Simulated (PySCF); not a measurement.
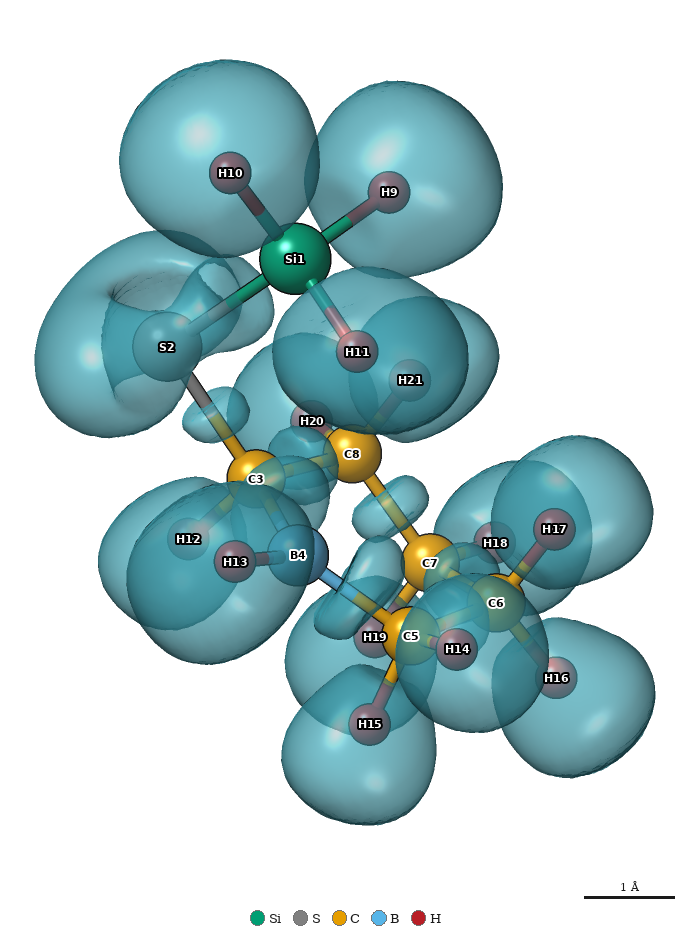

Figure. C5H13BSSi. Isosurface of the electron localisation function at 0.8 (cyan), seen at an oblique angle. Core shells and regions of very low density are left out.

Geometry: PBE0-D3(BJ)/def2-SVP.

Theory: PySCF 2.14.0, PBE0/pcSseg-1, SCF density, gas phase, non-relativistic.

```xyz
21

Si    3.2620    0.9948   -0.0957
S     2.4690   -0.0904    1.5691
C     0.7244   -0.2269    0.9980
B     0.5512   -0.9640   -0.3843
C    -0.7176   -0.6668   -1.2448
C    -1.4412    0.6447   -0.9362
C    -1.4716    0.9493    0.5586
C    -0.0684    1.0719    1.1466
H     2.9757    2.4624   -0.0566
H     4.7400    0.7988   -0.1091
H     2.6473    0.4458   -1.3489
H     0.3008   -0.9813    1.6967
H     1.3134   -1.8551   -0.6853
H    -0.5317   -0.8083   -2.3226
H    -1.3698   -1.5302   -0.9792
H    -2.4660    0.6327   -1.3420
H    -0.9241    1.4736   -1.4516
H    -2.0272    1.8830    0.7427
H    -2.0282    0.1540    1.0888
H    -0.1046    1.3770    2.2047
H     0.4640    1.8835    0.6188
```

Identify the bonds, lone pairs and shells in this picture.

Answer. The ELF exceeds this value in two regions between bonded B–C atoms (shared pairs), four regions between bonded C–C atoms (shared pairs), one region between bonded C–S atoms (shared pairs), 13 regions around hydrogen nuclei and one region on S in which the atom's valence shell and bonds are merged.

Values along some short contacts:
C–C (1.53 Å): the ELF peaks at about 0.95 between the atoms; a shared electron pair. C–B (1.56 Å): the ELF peaks at about 0.95 between the atoms (localised, covalent bonding).

Cost: the PBE0/pcSseg-1 NMR shielding run behind this (21 atoms in its input) took 99 s of wall time on one thread of Arm Neoverse N1, with a peak memory of 1 GiB. The host was shared with other jobs.
